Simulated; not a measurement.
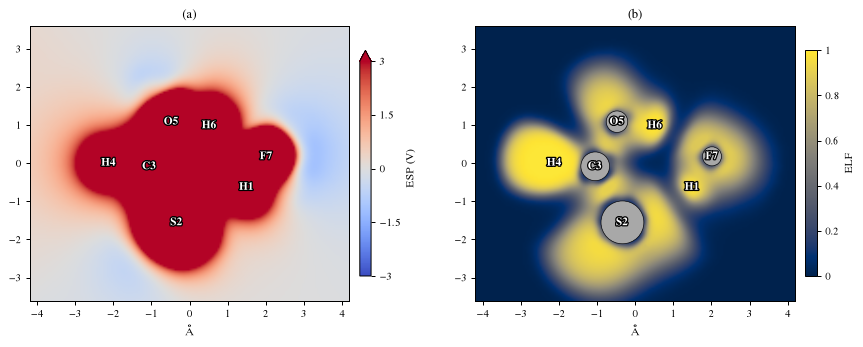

HF···CH2OS. (a) molecular electrostatic potential; (b) ELF on the molecular plane. Grey discs cover the atomic cores in the ELF map.

The product side of a reaction path; geometry: PBE0-D4/def2-TZVP.

These are results of an electronic-structure code, RKS PBE0-D4/def2-TZVPP, not measurements.

```xyz
7

H    -0.8229   -1.3807   -0.0565
S     1.1262   -0.9952   -0.5164
C     0.8752    0.5714   -0.1245
H     1.6822    1.3000   -0.1977
O    -0.2248    1.1281    0.2943
H    -0.9472    0.4581    0.3562
F    -1.6888   -1.0817    0.2447
```

> Read the bonding off the picture.

Atoms in the plane: H, S, C, O and F.
F7···H6 (1.71 Å): the ELF dips to about 0.15 between them; a closed-shell contact with the geometry of a hydrogen bond.
C–O (1.30 Å): the ELF peaks at about 0.90 between the atoms, as expected for a short, strongly polar bond.
C–S (1.63 Å): the ELF peaks at about 0.90 between the atoms (a covalent bond).
F–H (0.96 Å): the ELF climbs to about 0.95 towards the hydrogen, as it does in any bond to H: an ordinary covalent bond to hydrogen.
O–H (0.99 Å): the ELF climbs to about 1 towards the hydrogen; a covalent bond by its length.
The ELF also peaks beside S2, F7 and O5, away from the bonds: lone-pair regions.
Outside the dense part of the complex the potential is most negative (−1.1 V) near F7.

Run time: the PBE0-D4/def2-TZVPP run behind this (7 atoms in its input) took 1.9 s of wall time on 2 threads of Arm Neoverse V2. The command was `dft run in.yaml --threads 2 --pin off --events-out ev --progress --plain --max-ram 4352MiB`. The host was shared, so the time is rough. The program was a development build.
